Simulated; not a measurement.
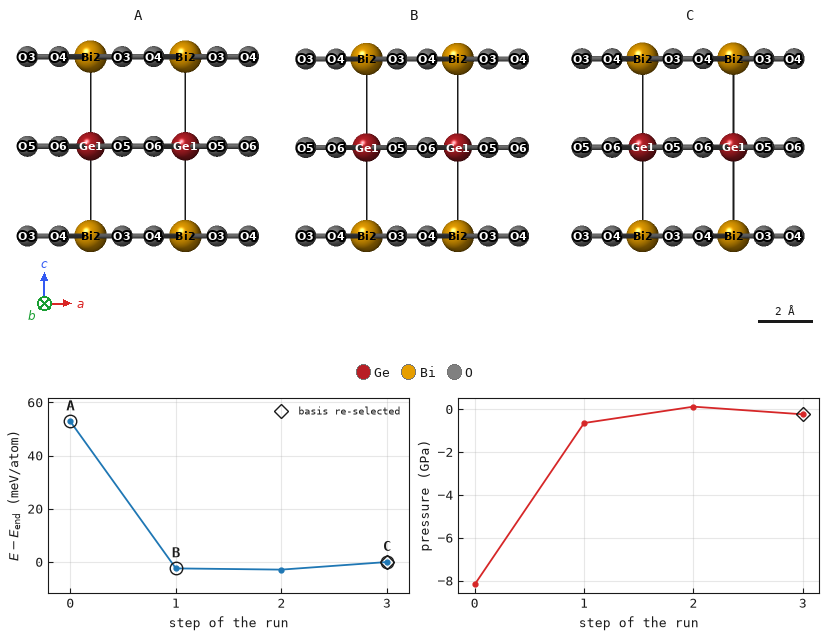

Frames of a relaxation of crystalline GeBiO₄ (a generated structure, set up in P6/mmm) (coarse preliminary run), marked on the history of the run. The picture is a ball-and-stick view of the cell of the calculation, seen along the b axis.

Computed with an electronic-structure code, DFT PBE, scalar-relativistic, plane waves, PAW.

The input:
```yaml
crystal:
  lattice:
    - [4.08167817, 0.0, 0.0]
    - [-2.04083909, 3.53483699, 0.0]
    - [0.0, 0.0, 6.69175642]
  atoms:
    - { symbol: Ge, position: [0.0, 0.0, 0.5] }
    - { symbol: Bi, position: [0.0, 0.0, 0.0] }
    - { symbol: O, position: [0.33333333, 0.66666667, 0.0] }
    - { symbol: O, position: [0.66666667, 0.33333333, 0.0] }
    - { symbol: O, position: [0.33333333, 0.66666667, 0.5] }
    - { symbol: O, position: [0.66666667, 0.33333333, 0.5] }
basis:
  ecutwfc: 420
kpoints:
  mp_grid: { grid: [6, 6, 4] }
hamiltonian:
  xc: pbe
scf:
  occupations: { method: gaussian, width: 0.1 }
  lower_state_search: "off"
output:
  forces: true
  stress: true
  eigenvalues: true
relax:
  adjacent_minimum: "off"
  f_tol: 0.04
  max_steps: 70
  cell: { stress_tol: 0.4 }
```

Run as
```bash
dft run input.yaml --threads 1 --pin off --max-ram 2560MiB --backend cpu --events-out ev --progress --plain --runs-dir out
```

**Describe the path.**

Over 2 accepted moves (3 points after the start) the energy falls by 52.8 meV per atom. All forces vanish by symmetry, so only the cell relaxes. The pressure goes from −8.17 to −0.24 GPa. At 1 point the geometry stayed and the basis and grid were re-selected for the new cell (energy shift of 2.9 meV per atom at most each time). The atoms keep their places relative to the cell (all moves are under 0.005 Å). The drawn cell changes as follows: a = b 4.082 → 3.915 Å (−4.1 %), c 6.692 → 6.613 Å (−1.2 %); the volume changes by −9.1 %. Near-neighbour distances that change, for instance: Ge1–O5 2.357 → 2.260 Å, Bi2–O3 2.357 → 2.260 Å. The space group stays P6/mmm (No. 191). Energy changes below include the shifts from bases selected anew. From step 0 to 1: volume −8.6 %, energy −55.2 meV per atom. From step 1 to 3: volume −0.5 %, energy +2.4 meV per atom.

```
step  E − E(0), meV/atom  pressure, GPa  volume, Å³/atom                      note
   0                0.00          -8.17           16.092                          
   1              -55.24          -0.64           14.703                          
   2              -55.71           0.12           14.632                          
   3              -52.85          -0.24           14.632  same geometry, new basis
```

Limits of the set-up: an odd number of electrons was run without spin polarisation, which fails if the electron would localise.

Timing: the PBE cell relaxation behind this (6 atoms in its input) needed 18 s on one thread of Arm Neoverse V1, with a peak memory of 0.39 GiB. The host was shared, and the program was a development build.
